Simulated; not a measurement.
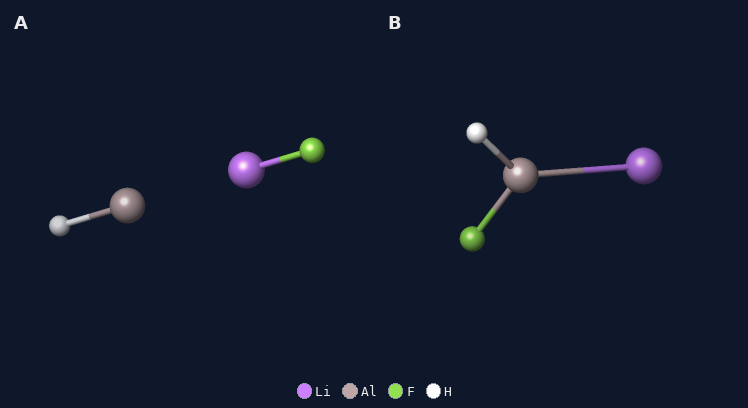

2 stationary structures of one formula. Geometries: PBE0-D4/def2-TZVP. Electronic energies: RHF-CCSD(T) (frozen core)/def2-TZVPP, without zero-point energy. No frequency run is at hand to confirm each as a minimum.

**Which structure is the most stable?**

B is lowest (Cs); A lies 100.7 kJ/mol above it (C∞v).

Give E(B) − E(A) in kJ/mol at these levels too: PBE-D4/def2-TZVPP; PBE0-D4/def2-TZVP; r2SCAN-D4/def2-TZVPP; PBE0-D4/def2-TZVPP; B3LYP-D4/def2-TZVPP; ωB97M-V/def2-TZVPP; RHF-CCSD(T) (frozen core)/def2-TZVPP.

| level | E(B) − E(A) (kJ/mol) |
| --- | --- |
| PBE-D4/def2-TZVPP | −95.0 |
| PBE0-D4/def2-TZVP | −106.3 |
| r2SCAN-D4/def2-TZVPP | −116.6 |
| PBE0-D4/def2-TZVPP | −103.3 |
| B3LYP-D4/def2-TZVPP | −85.5 |
| ωB97M-V/def2-TZVPP | −92.7 |
| RHF-CCSD(T) (frozen core)/def2-TZVPP | −100.7 |

Time and hardware: 14 timed runs behind this (inputs of 4 atoms) took 0.6 to 17 s of wall time each (median 1.6 s), on 2 threads of Arm Neoverse V1. The hosts were shared with other jobs. The program was a development build.
